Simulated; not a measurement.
Input file:

```
crystal:
  periodic: [false, false, false]
  atoms:
    - { symbol: B, position_ang: [-1.2649, -2.1761, 1.3865] }
    - { symbol: B, position_ang: [-0.1063, -1.0879, 1.8243] }
    - { symbol: B, position_ang: [0.529, 0.0937, 0.8267] }
    - { symbol: C, position_ang: [0.1535, 0.455, -0.6183] }
    - { symbol: "N", position_ang: [-0.948, -0.1351, -1.1423] }
    - { symbol: Si, position_ang: [0.9687, 1.7892, -1.5485] }
    - { symbol: H, position_ang: [-1.7514, -2.1174, 0.2953] }
    - { symbol: H, position_ang: [-1.6607, -2.916, 2.1443] }
    - { symbol: H, position_ang: [0.3448, -1.1832, 2.9559] }
    - { symbol: H, position_ang: [1.4659, 0.7088, 1.3164] }
    - { symbol: H, position_ang: [-1.3022, 0.1124, -2.0457] }
    - { symbol: H, position_ang: [0.3992, 3.0865, -1.1966] }
    - { symbol: H, position_ang: [1.18028, 0.30398, -0.95148] }
    - { symbol: H, position_ang: [0.8161, 1.5447, -2.9749] }
basis:
  gaussian: { orbitals: "6-31G" }
hamiltonian:
  xc: pbe0
relax:
  f_tol: 0.02
  max_steps: 50
output:
  orbitals: {}
```

Run with:

```sh
dft run input.yaml --threads 1 --pin off --max-ram 2048MiB --backend cpu --events-out ev --progress --plain --runs-dir out
```

The fields are those of the relaxed geometry.

The calculation used an electronic-structure code, RKS PBE0/6-31G.

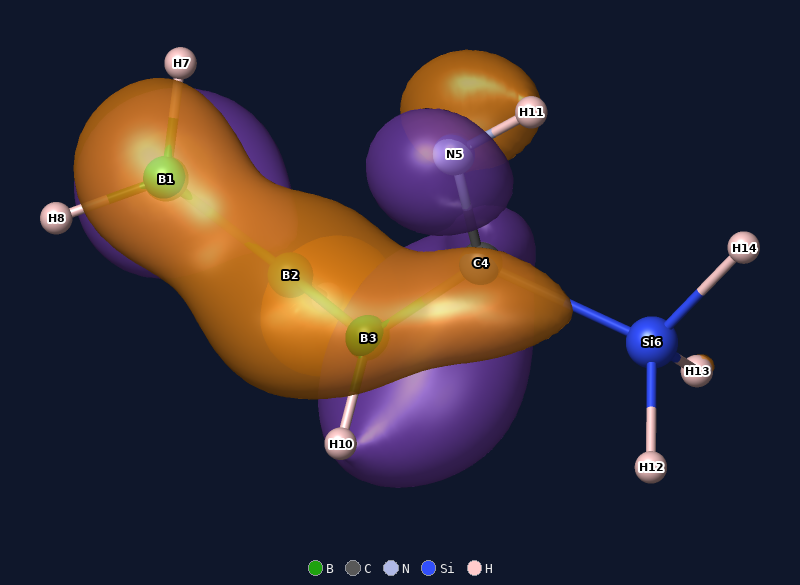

CH8B3NSi. The LUMO at ±0.1 Å⁻³ᐟ² (orange and purple are the two phases), seen at a tilt.

**What is the character of this orbital?**

Its weight (Hirshfeld) is mainly on B3 (about 30 %), B1 (about 20 %), N5 (about 15 %), C4 (about 10 %) and B2 (about 10 %). Its energy is −1.89 eV.

The PBE0/6-31G relaxation behind this (14 atoms in its input) needed 4.9 min on one thread of Arm Neoverse N1, with a peak memory of 0.19 GiB. The host was shared with other jobs. The program was a development build.
